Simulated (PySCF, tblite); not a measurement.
# CH10BN3Si: geometry, infrared bands and NMR shifts

Aim: predict the infrared bands and NMR shifts of CH10BN3Si (`CNBN[SiH2]N`).

Computed with tblite 0.8.0 and PySCF 2.14.0, with density-fitted response routines of our own, on a single molecule in the gas phase. Atoms count from 0, in the outputs and in this text.

### 1 The molecule as given

16 atoms, charge 0, multiplicity 1; geometry from: force field or distance geometry start.

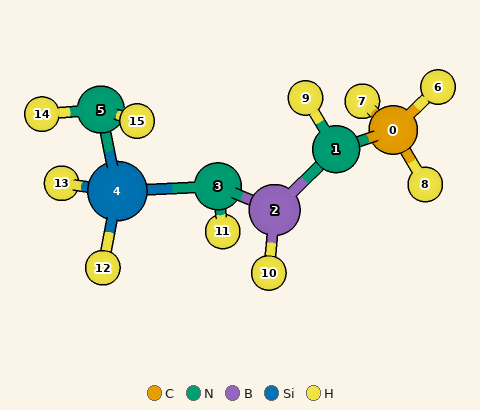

The starting geometry (carbon amber, nitrogen teal, boron purple, silicon blue, hydrogen yellow), atoms numbered; sticks join atoms by distance.

### 2 Geometry optimisation with GFN2-xTB

Job settings and geometry (Å):

```
{"job": {"kind": "relax", "xc": "GFN2-xTB", "basis": "xTB"}, "charge": 0, "multiplicity": 1}
C      2.496700     0.839100    -0.371800
N      1.267600     1.281200     0.306400
B      0.580700     0.076300     0.963600
N      0.042400    -1.051800     0.087800
Si    -1.734900    -1.147500     0.322500
N     -2.515600     0.264200    -0.469200
H      2.990600     1.729600    -0.820500
H      2.259900     0.131500    -1.187300
H      3.203400     0.371800     0.348000
H      0.614600     1.669700    -0.394300
H      0.413100     0.058200     2.131000
H      0.442600    -1.946900     0.480100
H     -2.074700    -1.166900     1.757700
H     -2.231500    -2.379000    -0.312700
H     -3.542600     0.167800    -0.319500
H     -2.219900     1.111600     0.084000
```

Run with:

```sh
$ OMP_NUM_THREADS=1 python probes_run.py task.json out
```

One launch serves the whole session: the jobs run in the order shown.

Output:

```text
step      E/eV     max force
  0    -516.67881    2.100
  1    -516.92012    1.351
  2    -517.05049    0.627
  3    -517.08271    0.614
  4    -517.11303    0.478
  5    -517.12957    0.509
  6    -517.16627    0.767
  7    -517.19495    0.733
  8    -517.21886    0.409
  9    -517.23167    0.280
 10    -517.24654    0.329
 11    -517.26481    0.520
 12    -517.28736    0.647
 13    -517.31489    0.646
 14    -517.34934    0.450
 15    -517.38228    0.579
 16    -517.41192    0.781
 17    -517.45541    0.721
 18    -517.48522    0.761
 19    -517.52595    0.672
 20    -517.56625    0.583
 21    -517.62524    0.495
 22    -517.65140    0.465
 23    -517.72500    0.715
 24    -517.76685    0.552
 25    -517.82930    0.899
 26    -517.89008    0.657
 27    -517.96592    0.782
 28    -518.04469    1.098
 29    -518.13730    1.052
 30    -518.21653    0.704
 31    -518.27927    1.084
 32    -518.35068    0.760
 33    -518.39559    0.572
 34    -518.44640    0.529
 35    -518.47683    0.556
 36    -518.50174    0.388
 37    -518.53207    0.362
 38    -518.55987    0.375
 39    -518.59093    0.605
 40    -518.61390    0.491
 41    -518.63279    0.557
 42    -518.64446    0.278
 43    -518.64916    0.167
 44    -518.65300    0.163
 45    -518.65837    0.224
 46    -518.66375    0.232
 47    -518.66810    0.139
 48    -518.67207    0.154
 49    -518.67648    0.196
 50    -518.68257    0.263
 51    -518.68956    0.258
 52    -518.69623    0.197
 53    -518.70338    0.216
 54    -518.71206    0.274
 55    -518.72179    0.281
 56    -518.73228    0.308
 57    -518.74293    0.204
 58    -518.75394    0.222
 59    -518.76530    0.266
 60    -518.77481    0.265
 61    -518.77803    0.518
 62    -518.78798    0.203
 63    -518.79241    0.136
 64    -518.79608    0.103
 65    -518.79727    0.074
 66    -518.79821    0.079
 67    -518.79919    0.070
 68    -518.80024    0.072
 69    -518.80126    0.087
 70    -518.80213    0.075
 71    -518.80283    0.058
 72    -518.80350    0.052
 73    -518.80414    0.049
 74    -518.80468    0.047
 75    -518.80513    0.045
 76    -518.80547    0.040
 77    -518.80574    0.038
 78    -518.80602    0.038
 79    -518.80637    0.046
 80    -518.80681    0.047
 81    -518.80722    0.044
 82    -518.80751    0.044
 83    -518.80772    0.040
 84    -518.80795    0.039
 85    -518.80819    0.038
 86    -518.80839    0.030
 87    -518.80852    0.027
 88    -518.80867    0.033
 89    -518.80889    0.040
 90    -518.80918    0.053
 91    -518.80945    0.047
 92    -518.80961    0.029
 93    -518.80971    0.027
 94    -518.80980    0.027
 95    -518.80989    0.022
 96    -518.80997    0.022
 97    -518.81004    0.018
 98    -518.81012    0.023
 99    -518.81022    0.024
100    -518.81032    0.024
101    -518.81042    0.032
102    -518.81052    0.032
103    -518.81063    0.027
104    -518.81076    0.028
105    -518.81088    0.025
106    -518.81097    0.025
107    -518.81103    0.020
108    -518.81109    0.019
109    -518.81115    0.019
110    -518.81120    0.022
111    -518.81124    0.020
112    -518.81126    0.017
113    -518.81129    0.015
114    -518.81132    0.018
115    -518.81138    0.026
116    -518.81148    0.032
117    -518.81162    0.029
118    -518.81174    0.027
119    -518.81181    0.021
120    -518.81187    0.025
121    -518.81195    0.031
122    -518.81208    0.030
123    -518.81223    0.027
124    -518.81233    0.017
125    -518.81238    0.018
126    -518.81241    0.016
127    -518.81244    0.012
128    -518.81246    0.010
129    -518.81247    0.006
```

Step by step: (not every step is listed)

```csv
step,energy from step 0 (eV),largest force (eV/Å)
0,0.0000,2.1000
1,-0.2413,1.3511
2,-0.3717,0.6267
3,-0.4039,0.6143
4,-0.4342,0.4776
5,-0.4508,0.5090
6,-0.4875,0.7671
7,-0.5161,0.7330
8,-0.5400,0.4086
19,-0.8471,0.6722
30,-1.5377,0.7041
41,-1.9540,0.5574
52,-2.0174,0.1975
63,-2.1136,0.1357
74,-2.1259,0.0475
85,-2.1294,0.0377
96,-2.1312,0.0220
107,-2.1322,0.0196
118,-2.1329,0.0275
124,-2.1335,0.0175
125,-2.1336,0.0180
126,-2.1336,0.0160
127,-2.1336,0.0118
128,-2.1336,0.0097
129,-2.1337,0.0062
```

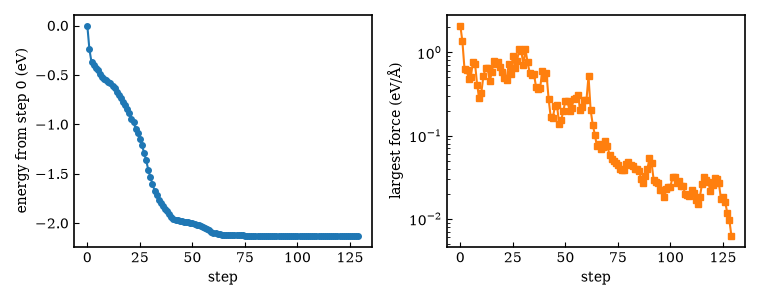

Energy and largest force along the relaxation.

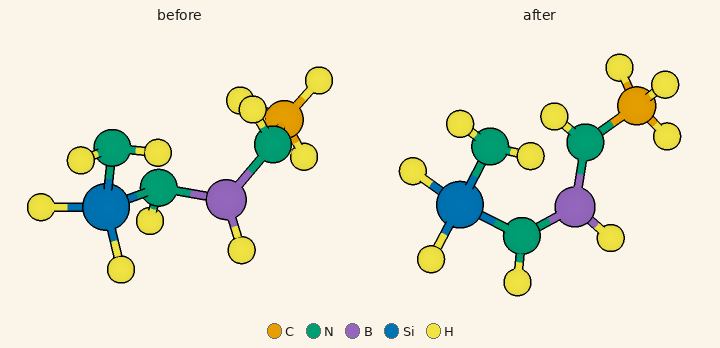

The geometry before (left) and after (right).

Distances of close pairs at the start and the end, largest changes first:

```csv
bond,before (Å),after (Å),change (Å)
N1–B2,1.535,1.391,-0.144
B2–N3,1.526,1.427,-0.099
N3–Si4,1.795,1.726,-0.069
Si4–N5,1.797,1.730,-0.067
N3–H11,1.056,1.007,-0.049
N5–H15,1.054,1.008,-0.046
N5–H14,1.042,1.007,-0.035
C0–N1,1.472,1.440,-0.032
```

The final coordinates are the input of the step that follows.

### 3 Infrared spectrum with GFN2-xTB

Job settings and geometry (Å):

```
{"job": {"kind": "ir", "xc": "GFN2-xTB", "basis": "xTB"}, "charge": 0, "multiplicity": 1}
C      2.252482     1.113261    -0.535638
N      1.076699     0.382897    -0.139087
B      0.909682    -0.427785     0.978753
N     -0.344324    -1.059432     1.235142
Si    -1.821007    -1.090591     0.341392
N     -2.084278     0.496705    -0.294295
H      2.070964     2.194311    -0.532445
H      2.575635     0.827963    -1.542423
H      3.061041     0.898211     0.160579
H      0.294978     0.510333    -0.764350
H      1.805790    -0.586076     1.723938
H     -0.344252    -1.661957     2.041960
H     -2.831945    -1.580616     1.295238
H     -1.782138    -1.942017    -0.855702
H     -2.920819     0.657073    -0.832075
H     -1.926106     1.276665     0.324754
```

Output:

```text
mode    cm-1     km/mol
  1      58.9      0.40
  2     106.6      0.15
  3     122.1      1.56
  4     141.5      1.02
  5     191.7      2.00
  6     236.0     13.99
  7     249.1      0.80
  8     310.1      2.35
  9     494.6     57.22
 10     504.7      3.51
 11     544.5     20.26
 12     589.1    287.41
 13     604.4     27.75
 14     653.1    152.95
 15     731.3    141.38
 16     751.6     44.95
 17     802.8    110.94
 18     805.7     57.55
 19     851.8    266.22
 20     888.5    213.91
 21     981.6     23.59
 22    1061.4     57.04
 23    1112.5      5.92
 24    1114.3      2.88
 25    1182.5     30.92
 26    1277.4    325.40
 27    1303.2    142.77
 28    1414.3     44.91
 29    1474.3    309.36
 30    1486.4      4.31
 31    1510.9    108.46
 32    1523.8     48.88
 33    2140.8    495.02
 34    2192.6    265.92
 35    2569.6    232.01
 36    2905.1     66.38
 37    2937.3     86.21
 38    3025.9     32.11
 39    3448.9      1.33
 40    3468.0      0.95
 41    3481.8      1.55
 42    3505.2      3.50
```

The strongest bands and the atoms that carry them (share of the mass-weighted mode):

```csv
cm⁻¹,km/mol,atoms
589,287.4,"H14 22 %, N5 19 %, H15 16 %, H12 13 %"
852,266.2,"H15 32 %, N5 17 %, Si4 15 %, H14 15 %"
888,213.9,"Si4 38 %, N5 35 %, H14 11 %"
1277,325.4,"H9 31 %, B2 25 %, N3 23 %"
1474,309.4,"N1 27 %, B2 22 %, H7 17 %, H6 14 %"
2141,495.0,"H12 86 %, H13 10 %"
2193,265.9,"H13 87 %, H12 11 %"
2570,232.0,H10 92 %
```

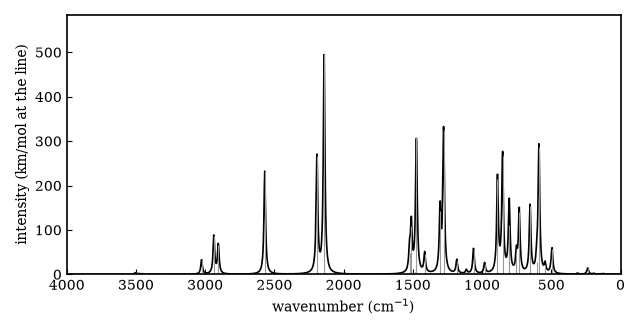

The infrared spectrum from these modes, unscaled. Lines are broadened to a width of 14 cm⁻¹ (Lorentzian).

### 4 Shielding tensors: PBE0/pcSseg-1

Same as in step 3 but for these lines:

```diff
@@ -1,2 +1,2 @@
-{"job": {"kind": "ir", "xc": "GFN2-xTB", "basis": "xTB"}, "charge": 0, "multiplicity": 1}
+{"job": {"kind": "nmr", "xc": "PBE0", "basis": "pcSseg-1"}, "charge": 0, "multiplicity": 1}
 C      2.252482     1.113261    -0.535638
```

With the program's defaults for keys left out, this is: GIAO PBE0/pcSseg-1 NMR shielding, non-relativistic, gas phase.

Output:

```text
coarse grid: 13184 points
cycle   1  E = -522.3033099718  dE =  5.178e-01  |g| = 6.041e-01  |ddm| = 3.384e+00
cycle   2  E = -522.2514881834  dE =  5.182e-02  |g| = 7.837e-01  |ddm| = 1.149e+00
cycle   3  E = -522.3845933159  dE = -1.331e-01  |g| = 5.649e-02  |ddm| = 7.097e-01
cycle   4  E = -522.3852305982  dE = -6.373e-04  |g| = 2.213e-02  |ddm| = 6.113e-02
cycle   5  E = -522.3853381116  dE = -1.075e-04  |g| = 7.223e-03  |ddm| = 2.012e-02
cycle   6  E = -522.3853483851  dE = -1.027e-05  |g| = 2.665e-03  |ddm| = 6.426e-03
cycle   7  E = -522.3853499203  dE = -1.535e-06  |g| = 2.920e-04  |ddm| = 1.938e-03
final grid: 121040 points
cycle   8  E = -522.4099536599  dE = -2.693e-05  |g| = 9.360e-03  |ddm| = 2.166e-02
cycle   9  E = -522.4099410201  dE =  1.264e-05  |g| = 1.224e-02  |ddm| = 1.627e-02
cycle  10  E = -522.4099729179  dE = -3.190e-05  |g| = 7.367e-04  |ddm| = 9.141e-03
cycle  11  E = -522.4099730370  dE = -1.192e-07  |g| = 1.773e-04  |ddm| = 6.328e-04
cycle  12  E = -522.4099730438  dE = -6.758e-09  |g| = 4.181e-05  |ddm| = 1.384e-04
cycle  13  E = -522.4099730442  dE = -3.587e-10  |g| = 1.548e-05  |ddm| = 4.733e-05
converged SCF energy = -522.4099730442

GIAO shielding tensors (ppm)
atom      isotropic    diamagn.    paramagn.     s11        s22        s33       span
  0 C      151.647     241.051     -89.404    130.457    138.085    186.399     55.942
  1 N      171.415     326.770    -155.355     88.398    205.618    220.228    131.830
  2 B       73.980     198.549    -124.569     43.727     74.483    103.730     60.003
  3 N      200.839     322.738    -121.899    142.409    224.505    235.603     93.194
  4 Si     387.002     880.225    -493.223    357.190    372.440    431.375     74.185
  5 N      248.974     319.073     -70.099    210.551    252.523    283.849     73.298
  6 H       28.644      28.084       0.560     23.495     27.040     35.396     11.901
  7 H       28.685      27.792       0.893     23.590     26.836     35.629     12.040
  8 H       28.763      28.157       0.606     25.308     27.357     33.625      8.316
  9 H       27.533      37.574     -10.041     17.863     29.573     35.162     17.299
 10 H       27.446      32.188      -4.742     25.297     28.242     28.798      3.501
 11 H       29.763      31.230      -1.467     23.172     27.342     38.774     15.602
 12 H       26.514      28.485      -1.972     22.633     24.780     32.128      9.495
 13 H       26.486      29.975      -3.489     23.504     24.430     31.526      8.022
 14 H       31.737      30.534       1.203     24.832     26.774     43.605     18.773
 15 H       31.407      33.418      -2.011     24.863     28.646     40.710     15.847
```

Run time: 20 s. Hardware: 1 thread of Arm Neoverse V1, shared host; peak memory 0.73 GiB.

Shifts follow as δ = σ(reference) − σ, with reference shieldings (ppm) from runs at the same level and on the same kind of geometry: 1H TMS 31.72, 13C TMS 186.9, 29Si TMS 349.2, 15N NH3 267.7, 11B BF3·OEt2 100.1. The references are single molecules in the gas phase, so shifts against H2O, NH3, PH3, H3PO4 or CFCl3 are not on the usual liquid scales and can be off by tens of ppm. Atoms listed in one row are averaged.

```csv
atoms,environment,σ (ppm),δ (ppm),δ scaled to CDCl3
C0,methyl carbon bonded to N,151.6,35.3,32.5
"H12, H13",hydrogen on a silicon bonded to 2 N,26.50,5.22,–
H10,hydrogen on a boron bonded to 2 N,27.45,4.27,–
H9,"hydrogen on a nitrogen bonded to C, B",27.53,4.18,–
"H6, H7, H8",hydrogen on a methyl carbon bonded to N,28.70,3.02,2.95
H11,"hydrogen on a nitrogen bonded to B, Si",29.76,1.95,–
"H14, H15",hydrogen on a nitrogen bonded to Si,31.57,0.15,–
N1,"nitrogen bonded to C, B, H",171.4,96.3,–
N3,"nitrogen bonded to B, Si, H",200.8,66.9,–
N5,"nitrogen bonded to Si, 2 H",249.0,18.8,–
B2,"boron bonded to 2 N, H",74.0,26.1,–
Si4,"silicon bonded to 2 N, 2 H",387.0,-37.8,–
```

The scaled column applies a straight-line fit of computed shieldings to shifts measured in CDCl3 (root-mean-square error 0.16 ppm for H, 1.9 ppm for C).

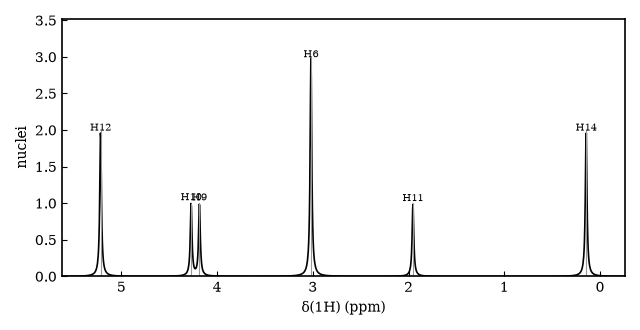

1H lines at the computed shifts, without couplings. Lines are broadened to a width of 0.02 ppm (Lorentzian).

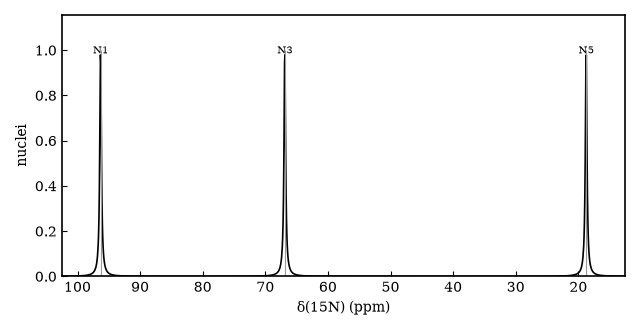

15N lines at the computed shifts, without couplings. Lines are broadened to a width of 0.31 ppm (Lorentzian).

The run also stored atomic charges by several schemes (e):

```csv
atoms,Mulliken,IAO,Hirshfeld,ESP fit
C0,-0.08,-0.29,-0.06,-0.28
N1,-0.55,-0.41,-0.18,-0.30
B2,0.35,0.13,0.12,0.28
N3,-0.69,-0.71,-0.29,-0.77
Si4,0.83,1.02,0.40,0.81
N5,-0.65,-0.85,-0.31,-1.02
```

ESP fit charges:

C0 -0.28; N1 -0.30; B2 0.28; N3 -0.77; Si4 0.81; N5 -1.02; H6 0.10; H7 0.10; H8 0.12; H9 0.28; H10 -0.09; H11 0.35; H12 -0.18; H13 -0.15; H14 0.39; H15 0.37

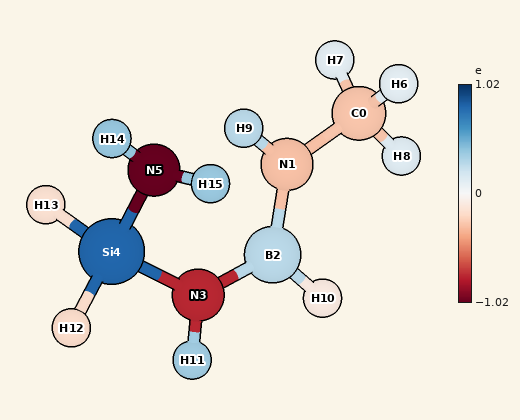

ESP fit charges, as colours on the atoms.

Mayer bond orders: C0–N1 0.98, N1–B2 1.27, B2–N3 1.12, N3–Si4 0.99, Si4–N5 0.99.

### 5 Outcome

```
                                                              quantity                                   value
                             strongest single infrared mode (GFN2-xTB)                   2141 cm⁻¹, 495 km/mol
                                          zero-point energy (GFN2-xTB)                           78.3 kcal/mol
                                13C shifts against TMS (PBE0/pcSseg-1)                                35.3 ppm
1H shifts against TMS (PBE0/pcSseg-1, means over atoms taken as alike)  5.22, 4.27, 4.18, 3.02, 1.95, 0.15 ppm
                                15N shifts against NH3 (PBE0/pcSseg-1)                    96.3, 66.9, 18.8 ppm
                           11B shifts against BF3·OEt2 (PBE0/pcSseg-1)                                26.1 ppm
                               29Si shifts against TMS (PBE0/pcSseg-1)                               -37.8 ppm
```

The optimisation took 129 steps and gained 2.134 eV; among the close pairs (by a distance rule), N1–B2 changed most, from 1.535 to 1.391 Å. No mode is imaginary among the 42: a minimum at this level. The strongest single mode, at 2141 cm⁻¹, moves mainly H12. Unscaled tight-binding wavenumbers are off by several per cent, some by more. Its intensities can rank the bands wrongly. At PBE0/pcSseg-1: The widest tensor belongs to N1: span 132 ppm, with a paramagnetic part of -155 ppm.
